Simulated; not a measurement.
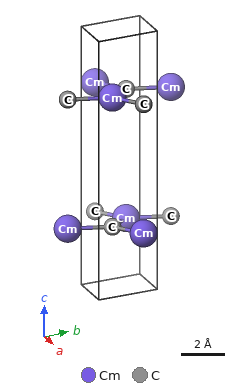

Starting structure of crystalline CmC (built on the hBN type). The picture is a ball-and-stick view of the cell of the calculation, seen slightly off an axis.

Case: volume 37.134 Å^3/atom.

The calculation used DFT LDA, scalar-relativistic, plane waves, PAW.

The input:
```yaml
crystal:
  lattice:
    - [3.7275442709, 0.0, 0.0]
    - [-1.8637721355, 3.2281480323, 0.0]
    - [0.0, 0.0, 12.343882877]
  atoms:
    - { symbol: Cm, position: [0.3333333333, 0.6666666667, 0.25], spin: 6.26 }
    - { symbol: Cm, position: [0.6666666667, 0.3333333333, 0.75], spin: 6.26 }
    - { symbol: C, position: [0.3333333333, 0.6666666667, 0.75] }
    - { symbol: C, position: [0.6666666667, 0.3333333333, 0.25] }
basis:
  ecutwfc: 420
  ecutrho_ratio: 4
kpoints:
  mp_grid: { grid: [10, 10, 4] }
hamiltonian:
  xc: lda
scf:
  occupations: { method: gaussian, width: 0.05 }
output:
  forces: true
  stress: true
  eigenvalues: true
  populations: true
magnetization:
  spin_polarized: true
relax:
  f_tol: 0.04
  max_steps: 40
  cell: { stress_tol: 0.4, fix: [volume] }
```

Predict the outcome.

The atoms keep their places relative to the cell (all moves are under 0.005 Å). The drawn cell changes at constant volume: a = b 3.728 → 3.796 Å (+1.8 %), c 12.344 → 11.900 Å (−3.6 %). Among the contacts that change: Cm1–C4 2.152 → 2.192 Å. The space group stays P6_3/mmc (No. 194). After 2 accepted moves (3 points after the start) the energy has fallen by 60.4 meV per cell of the calculation. All forces vanish by symmetry, so only the cell relaxes. The pressure goes from 1.72 to −0.73 GPa. The SCF was repeated once at an unchanged geometry on a basis and grid sized afresh for the cell, which shifted the energy by 0.9 meV per cell of the calculation at most. The run may lie on a higher electronic state than the lowest, so the end point isn't shown to be the ground-state structure.

Final geometry:

```xyz
4
Lattice="3.7965 0.0000 0.0000 -1.8982 3.2878 0.0000 0.0000 0.0000 11.8997" Properties=species:S:1:pos:R:3 pbc="T T T"
Cm    0.0000    2.1919    2.9749
Cm    1.8982    1.0959    8.9248
C     0.0000    2.1919    8.9248
C     1.8982    1.0959    2.9749
```

After the run, drawn alike:

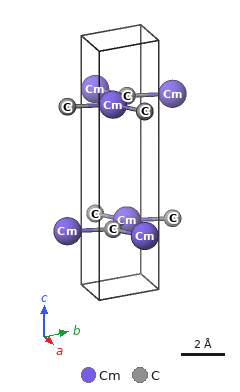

The LDA fixed-volume relaxation behind this (4 atoms in its input) took 54 s of wall time on 4 threads (processor not recorded). The program was a development build.
